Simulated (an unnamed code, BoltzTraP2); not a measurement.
**Strain and the band edges of Ba2SeO (invented, alpha-NaFeO2 type)**

What does a small strain do to the gap and valleys of Ba2SeO (invented, alpha-NaFeO2 type)? The cell was relaxed beforehand at this level; its volume lies 1.1 % over that of the starting entry.

Method: DFT PBE, scalar-relativistic, plane waves, PAW, in the unnamed code.

### Step 1. Set-up

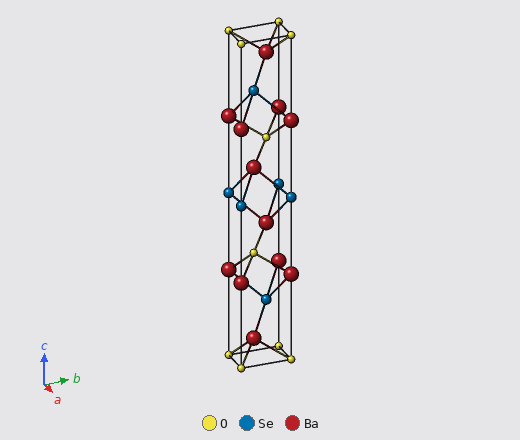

Start, viewed slightly off an axis; oxygen yellow, selenium blue, barium red. This picture shows the conventional cell, with its axes. Bonds to atoms that aren't drawn are left out. Some periodic images of atoms are drawn too.

### Step 2. Tight relaxation

The runs that follow take small differences, which need a base closer to rest than an ordinary relaxation gives.

File input.yaml:

```yaml
crystal:
  lattice:
    - [2.1405855767, 1.2358676589, 7.1574698824]
    - [-2.1405855767, 1.2358676589, 7.1574698824]
    - [0.0, -2.4717353178, 7.1574698824]
  atoms:
    - { symbol: O, position: [1.0, 0.0, 0.0] }
    - { symbol: Se, position: [0.5, 0.5, 0.5] }
    - { symbol: Ba, position: [0.263099385, 0.263099385, 0.263099385] }
    - { symbol: Ba, position: [0.736900615, 0.736900615, 0.736900615] }
kpoints:
  mp_grid: { grid: [9, 9, 9] }
hamiltonian:
  xc: pbe
scf:
  occupations: { method: fixed }
output:
  forces: true
  stress: true
  eigenvalues: true
relax:
  adjacent_minimum: "off"
  f_tol: 0.001
  max_steps: 60
  cell: { stress_tol: 0.01 }
```

Launch:

```sh
dft run input.yaml --threads 2 --pin off --max-ram 5120MiB --backend cpu --events-out ev --progress --plain --runs-dir out
```

Numbers of over 12 decimals in the logs are rounded to 6 here.

The log of the run:

```text
[...]
cell:  # Å, volume = 113.6070 Å³
    - [2.140677, 1.235921, 7.156687]
    - [-2.140677, 1.235921, 7.156687]
    - [0, -2.471841, 7.156687]
  atoms:
    - { symbol: O, position: [1.000000, -1.1102230246251565e-16, -5.551115123125783e-17] }
    - { symbol: Se, position: [0.500000, 0.500000, 0.500000] }
    - { symbol: Ba, position: [0.263085, 0.263085, 0.263085] }
    - { symbol: Ba, position: [0.736915, 0.736915, 0.736915] }
[key lines of the parts left out:]
SCF converged after 9 iterations
Free energy (F): -17941.850248 eV
Fermi energy:    7.544706 eV
P = ⅓ Tr σ = -0.0016 GPa (-0.016 kbar)
```

Elapsed: 18 s, on 2 threads of Intel Xeon 6975P-C (Granite Rapids), shared host; peak memory 0.62 GiB.

Little changed from the start: no atom moved by 0.005 Å and no cell edge by 0.1 %.

This step gave:

- free energy: -17941.8502 eV
- pressure: -0.001617 GPa
- energy per atom: -4485.4626 eV
- volume per atom: 28.40 Å³
- VBM k: 0, 0, 0
- CBM k: 0.1111, -0.4444, -0.4444
- gap on the ground-state mesh: 1.824 eV
- direct gap on the ground-state mesh: 2.051 eV

### Step 3. Effective masses

The curvature is taken from levels at small steps around each extremum, in 13 directions and at two step lengths.

File input.yaml:

```yaml
crystal:
  lattice:
    - [2.1406771205, 1.2359205117, 7.15668661]
    - [-2.1406771205, 1.2359205117, 7.15668661]
    - [0.0, -2.4718410235, 7.15668661]
  atoms:
    - { symbol: O, position: [1.0, 0.0, 0.0] }
    - { symbol: Se, position: [0.5, 0.5, 0.5] }
    - { symbol: Ba, position: [0.2630849788, 0.2630849788, 0.2630849788] }
    - { symbol: Ba, position: [0.7369150212, 0.7369150212, 0.7369150212] }
kpoints:
  mp_grid: { grid: [9, 9, 9] }
hamiltonian:
  xc: pbe
scf:
  occupations: { method: gaussian, width: 0.01 }
  n_extra_bands: 10
output:
  eigenvalues: true
  eigenstates:
    kpoints:
      - [0.0, -0.5, -0.5]
      - [0.002725595, -0.502725595, -0.5]
      - [0.001573623, -0.498426377, -0.503147246]
      - [0.009112176, -0.490887824, -0.490887824]
      - [0.003040006, -0.500814567, -0.502225439]
      - [0.000814567, -0.503040006, -0.497774561]
      - [0.008370568, -0.495484005, -0.493556718]
      - [-0.004515995, -0.508370568, -0.506443282]
      [... 151 more points cut here ...]
checkpoint:
  read: start.run
  write: ck
  compress: false
  write_wavefunctions: false
  write_every: 100000
```

The log of the run:

```text
Warning: checkpoint.read: basis.xc_grid differs: saved 2, current 1 (points along each axis for each point of the dense box; where the key is left out runs that use forces, runs that use the stress, dielectric runs by a finite field, finite-displacement phonons, runs of phonons.displacement_patterns under a GGA or a meta-GGA, phonons by method: dfpt, dielectric runs by the response, runs on support functions, runs on [...]
[...]
--- Band table (eV; the first three rows and the last of 85) ---
  k-point 0: bands = [... 17 lower, 6.0793, 7.0897, 7.5447, 7.5447, 10.3759, 11.3459, 11.3459, 11.4104, ... 6 higher]
  k-point 1: bands = [... 17 lower, 6.1784, 6.9341, 7.2031, 7.4711, 10.6828, 11.0663, 11.6007, 11.7387, ... 6 higher]
  k-point 2: bands = [... 17 lower, 6.2683, 6.6825, 6.8743, 7.3113, 10.6038, 11.2541, 11.8620, 12.2387, ... 6 higher]
  k-point 84: bands = [... 17 lower, 6.2092, 6.5512, 7.1767, 7.3125, 10.3907, 11.5768, 11.9257, 11.9973, ... 6 higher]
[key lines of the parts left out:]
SCF converged after 7 iterations
Free energy (F): -17941.850283 eV
Fermi energy:    8.456876 eV
```

Elapsed: 8.8 s, on 2 threads; peak memory 0.62 GiB.

Numbers from this step:

```
free energy                     : -17941.8503 eV
gap                             : 1.789 eV
least direct gap at the extrema : 2.015 eV
```

Principal masses from central differences at 0.008 and 0.03 1/Å; none where several bands meet, where no mass tensor could be fitted or where the gap at the point is too small for a parabola. Band extrema:

```tsv
band	point	k1	k2	k3	valleys in the zone	degeneracy	E - E_VBM (eV)	direct gap there (eV)	m1 (m_e)	m2 (m_e)	m3 (m_e)	DOS mass of one valley (m_e)	conductivity mass (m_e)	non-parabolicity (1/eV)
conduction	F	0	-0.5	-0.5	3	1	1.789	2.015	0.319	0.395	1.41	0.562	0.47	-
valence	Γ	0	0	0	1	2	0	2.831	-	-	-	-	-	-
valence	F	0	-0.5	-0.5	3	1	-0.2262	2.015	-	-	-	-	-	-
```

The refined gap is 1.789 eV, 35 meV under the value on the ground-state mesh, which misses an extremum. Spin–orbit coupling is left out, and with these heavy atoms it can move the edges and change the masses.

### Step 4. Strained cell: uniform, +0.5 %

Uniform scaling of the cell gives the volume potentials and the stiffness against it.

The cell differs from the one that the last finished run ended in (a 7.572 → 7.609 Å, b 7.572 → 7.609 Å, c 7.572 → 7.609 Å).

File input.yaml:

```yaml
crystal:
  lattice:
    - [2.1513805061, 1.2421001143, 7.192470043]
    - [-2.1513805061, 1.2421001143, 7.192470043]
    - [0.0, -2.4842002286, 7.192470043]
  atoms:
    - { symbol: O, position: [1.0, 0.0, 0.0] }
    - { symbol: Se, position: [0.5, 0.5, 0.5] }
    - { symbol: Ba, position: [0.2630849788, 0.2630849788, 0.2630849788] }
    - { symbol: Ba, position: [0.7369150212, 0.7369150212, 0.7369150212] }
kpoints:
  mp_grid: { grid: [6, 6, 6] }
hamiltonian:
  xc: pbe
scf:
  occupations: { method: gaussian, width: 0.01 }
  n_extra_bands: 8
output:
  forces: true
  stress: true
  eigenvalues: true
  eigenstates:
    kpoints: [[0.0, 0.5, 0.5], [0.5, 0.0, 0.5], [0.5, 0.5, 0.0], [0.0, 0.0, 0.0]]
  write_potential: true
  volumetric_format: npy
relax:
  adjacent_minimum: "off"
  f_tol: 0.002
  max_steps: 30
```

The log of the run:

```text
[...]
--- Relaxed structure (3 steps of the walk, 2 accepted, 0 SCFs on fresh bases) ---
  F+E_penalty+E_count = -17941.84621075 eV   max|allowed force component| = 2.624e-5 eV/Å
  atoms:
    - { symbol: O, position: [1.0, 5.551115123125783e-17, 0.0] }
    - { symbol: Se, position: [0.5, 0.5, 0.5] }
    - { symbol: Ba, position: [0.262912, 0.262912, 0.262912] }
    - { symbol: Ba, position: [0.737088, 0.737088, 0.737088] }
[key lines of the parts left out:]
SCF converged after 6 iterations
Free energy (F): -17941.846211 eV
Fermi energy:    8.283535 eV
P = ⅓ Tr σ = -0.6737 GPa (-6.737 kbar)
```

It took 6.5 s on 2 threads; peak memory 0.54 GiB.

No atom moved by 0.005 Å in the relaxation.

From the run's Fermi level; bands 1 to 21 are filled. Levels at the listed points:

```tsv
k1	k2	k3	band 19 (eV)	band 20 (eV)	band 21 (eV)	band 22 (eV)	band 23 (eV)	band 24 (eV)
0	0.5	0.5	-1.545	-1.385	-1.134	0.9073	3.784	4.088
0.5	0	0.5	-1.545	-1.385	-1.134	0.9073	3.784	4.088
0.5	0.5	0	-1.545	-1.385	-1.134	0.9073	3.784	4.088
0	0	0	-1.345	-0.9073	-0.9073	1.865	2.893	2.893
```

The pressure is -0.67 GPa.

### Step 5. Strained cell: uniform, -0.5 %

The same strain reversed: the difference of the two runs gives the linear term.

The cell differs from the one that the last finished run ended in (a 7.609 → 7.534 Å, b 7.609 → 7.534 Å, c 7.609 → 7.534 Å).

Edit input.yaml of step 4 so:

```diff
@@ -2,5 +2,5 @@
   lattice:
-    - [2.1513805061, 1.2421001143, 7.192470043]
-    - [-2.1513805061, 1.2421001143, 7.192470043]
-    - [0.0, -2.4842002286, 7.192470043]
+    - [2.1299737349, 1.2297409092, 7.1209031769]
+    - [-2.1299737349, 1.2297409092, 7.1209031769]
+    - [0.0, -2.4594818184, 7.1209031769]
   atoms:
```

The log of the run:

```text
[...]
Crystal: 4 atoms, lattice volume = 111.911 Å³
Basis set: ecut = 420 eV, 2165 PW (Γ), FFT grids on a1−a2, a2, −a2+a3, exchange–correlation on 60×108×60 points (8 copies of the dense FFT grid, shifted against one another)
Bands: 29, of which v1, the nominal top of the filled ones, is band 21 counted from 1 (20 counted from 0)
Symmetry: 12 space group operations
[...]
--- Relaxed structure (3 steps of the walk, 2 accepted, 0 SCFs on fresh bases) ---
  F+E_penalty+E_count = -17941.84601461 eV   max|allowed force component| = 1.816e-4 eV/Å
  atoms:
    - { symbol: O, position: [1.0, 5.551115123125783e-17, 5.551115123125783e-17] }
    - { symbol: Se, position: [0.5, 0.5, 0.500000] }
    - { symbol: Ba, position: [0.263256, 0.263256, 0.263256] }
    - { symbol: Ba, position: [0.736744, 0.736744, 0.736744] }
[key lines of the parts left out:]
SCF converged after 6 iterations
Free energy (F): -17941.846015 eV
Fermi energy:    8.598440 eV
P = ⅓ Tr σ = 0.7249 GPa (7.249 kbar)
```

Run time: 6.2 s. Hardware: 2 threads; peak memory 0.54 GiB; 12 s of CPU time.

Hardly anything moved in the relaxation; the energy changed by under 0.2 meV an atom.

From the run's Fermi level; bands 1 to 21 are filled. Levels at the listed points:

```tsv
k1	k2	k3	band 19 (eV)	band 20 (eV)	band 21 (eV)	band 22 (eV)	band 23 (eV)	band 24 (eV)
0	0.5	0.5	-1.518	-1.374	-1.107	0.8808	3.889	4.202
0.5	0	0.5	-1.518	-1.374	-1.107	0.8808	3.889	4.202
0.5	0.5	0	-1.518	-1.374	-1.107	0.8808	3.889	4.202
0	0	0	-1.353	-0.8808	-0.8808	2.009	2.92	2.92
```

The pressure is 0.72 GPa.

### Step 6. Strained cell: along x, +0.5 %

A stretch along x gives the potentials and stresses for that axis.

The cell differs from the one that the last finished run ended in (a 7.534 → 7.575 Å, b 7.534 → 7.575 Å, c 7.534 → 7.572 Å).

Edit input.yaml of step 5 so:

```diff
@@ -2,5 +2,5 @@
   lattice:
-    - [2.1299737349, 1.2297409092, 7.1209031769]
-    - [-2.1299737349, 1.2297409092, 7.1209031769]
-    - [0.0, -2.4594818184, 7.1209031769]
+    - [2.1513805061, 1.2359205117, 7.15668661]
+    - [-2.1513805061, 1.2359205117, 7.15668661]
+    - [0.0, -2.4718410235, 7.15668661]
   atoms:
```

The log of the run:

```text
[...]
Crystal: 4 atoms, lattice volume = 114.175 Å³
Basis set: ecut = 420 eV, 2221 PW (Γ), FFT grids on a1−a2, a2, −a2+a3, exchange–correlation on 60×108×60 points (8 copies of the dense FFT grid, shifted against one another)
Bands: 29, of which v1, the nominal top of the filled ones, is band 21 counted from 1 (20 counted from 0)
Symmetry: 4 space group operations
[...]
--- Relaxed structure (3 steps of the walk, 3 accepted, 0 SCFs on fresh bases) ---
  F+E_penalty+E_count = -17941.84926235 eV   max|allowed force component| = 8.690e-4 eV/Å
  atoms:
    - { symbol: O, position: [1.0, 0.0, 5.551115123125783e-17] }
    - { symbol: Se, position: [0.5, 0.5, 0.5] }
    - { symbol: Ba, position: [0.261826, 0.261826, 0.265472] }
    - { symbol: Ba, position: [0.738174, 0.738174, 0.734528] }
[key lines of the parts left out:]
SCF converged after 6 iterations
Free energy (F): -17941.849262 eV
Fermi energy:    8.384583 eV
P = ⅓ Tr σ = -0.2253 GPa (-2.253 kbar)
```

It took 12 s on 2 threads; peak memory 0.61 GiB; 23 s of CPU time.

Step by step:

```tsv
step	energy less that of the first step (eV)	largest force component (eV/Å)
1	0.0000	0.0159
2	-0.0001	0.0227
3	-0.0002	0.0009
```

Forces are held to the 4 operations that the run works with; a distortion that breaks them can't arise in this run.

The relaxed structure:

```
O Se Ba
1.0
     2.15138    1.23592    7.15669
    -2.15138    1.23592    7.15669
     0.00000   -2.47184    7.15669
O Se Ba
1 1 2
Direct
  0.00000 0.00000 0.00000
  0.50000 0.50000 0.50000
  0.26183 0.26183 0.26547
  0.73817 0.73817 0.73453
```

From the run's Fermi level; bands 1 to 21 are filled. Levels at the listed points:

```tsv
k1	k2	k3	band 19 (eV)	band 20 (eV)	band 21 (eV)	band 22 (eV)	band 23 (eV)	band 24 (eV)
0	0.5	0.5	-1.536	-1.38	-1.12	0.9064	3.823	4.131
0.5	0	0.5	-1.536	-1.38	-1.12	0.9064	3.823	4.131
0.5	0.5	0	-1.523	-1.375	-1.141	0.8922	3.835	4.125
0	0	0	-1.342	-0.9146	-0.8922	1.922	2.88	2.913
```

### Step 7. Strained cell: along x, -0.5 %

The same strain reversed: the difference of the two runs gives the linear term.

The cell differs from the one that the last finished run ended in (γ 33.0 → 32.7°; other edges change by under 0.2 %).

Edit input.yaml of step 6 so:

```diff
@@ -2,4 +2,4 @@
   lattice:
-    - [2.1513805061, 1.2359205117, 7.15668661]
-    - [-2.1513805061, 1.2359205117, 7.15668661]
+    - [2.1299737349, 1.2359205117, 7.15668661]
+    - [-2.1299737349, 1.2359205117, 7.15668661]
     - [0.0, -2.4718410235, 7.15668661]
```

The log of the run:

```text
[...]
Crystal: 4 atoms, lattice volume = 113.039 Å³
Basis set: ecut = 420 eV, 2201 PW (Γ), FFT grids on a1−a2, a2, −a2+a3, exchange–correlation on 60×108×60 points (8 copies of the dense FFT grid, shifted against one another)
Bands: 29, of which v1, the nominal top of the filled ones, is band 21 counted from 1 (20 counted from 0)
Symmetry: 4 space group operations
[...]
--- Relaxed structure (4 steps of the walk, 4 accepted, 0 SCFs on fresh bases) ---
  F+E_penalty+E_count = -17941.84923935 eV   max|allowed force component| = 8.933e-5 eV/Å
  atoms:
    - { symbol: O, position: [1.0, 5.551115123125783e-17, 5.551115123125783e-17] }
    - { symbol: Se, position: [0.500000, 0.500000, 0.5] }
    - { symbol: Ba, position: [0.264315, 0.264315, 0.260722] }
    - { symbol: Ba, position: [0.735685, 0.735685, 0.739278] }
[key lines of the parts left out:]
SCF converged after 6 iterations
Free energy (F): -17941.849239 eV
Fermi energy:    8.499245 eV
P = ⅓ Tr σ = 0.2360 GPa (2.360 kbar)
```

The job ended after 15 s (2 threads; peak memory 0.6 GiB).

Relaxation path:

```tsv
step	energy less that of the first step (eV)	largest force component (eV/Å)
1	0.0000	0.0158
2	-0.0001	0.0192
3	-0.0001	0.0028
4	-0.0001	0.0001
```

The run keeps the 4 symmetry operations that it works with, so distortions that break them were not tested.

Final coordinates:

```xyz
4
Lattice="2.1300 1.2359 7.1567 -2.1300 1.2359 7.1567 0.0000 -2.4718 7.1567" Properties=species:S:1:pos:R:3 pbc="T T T"
O     2.1300    1.2359    7.1567
Se    0.0000    0.0000   10.7350
Ba    0.0000    0.0089    5.6491
Ba    0.0000   -0.0089   15.8209
```

From the run's Fermi level; bands 1 to 21 are filled. Levels at the listed points:

```tsv
k1	k2	k3	band 19 (eV)	band 20 (eV)	band 21 (eV)	band 22 (eV)	band 23 (eV)	band 24 (eV)
0	0.5	0.5	-1.532	-1.384	-1.125	0.8782	3.844	4.155
0.5	0	0.5	-1.532	-1.384	-1.125	0.8782	3.844	4.155
0.5	0.5	0	-1.546	-1.389	-1.103	0.8921	3.833	4.163
0	0	0	-1.361	-0.901	-0.8781	1.945	2.895	2.93
```

From the first step to the last the energy fell by 0.000 eV, and the largest move was 0.009 Å (Ba3 and 1 other atom alike).

(Continued in part 2 of 2.)

[Launcher and loader lines and one remark on files are left out of these logs.]

[Logs are printed without paths, hosts, clocks, repeated set-up lines and the standing remarks that a program may print on its own settings, such as how far it seeks lower states.]

[Hosts, paths, dates, database ids (printed as entryN), source tags and the programs' standing remarks are cut or masked in the printed files.]
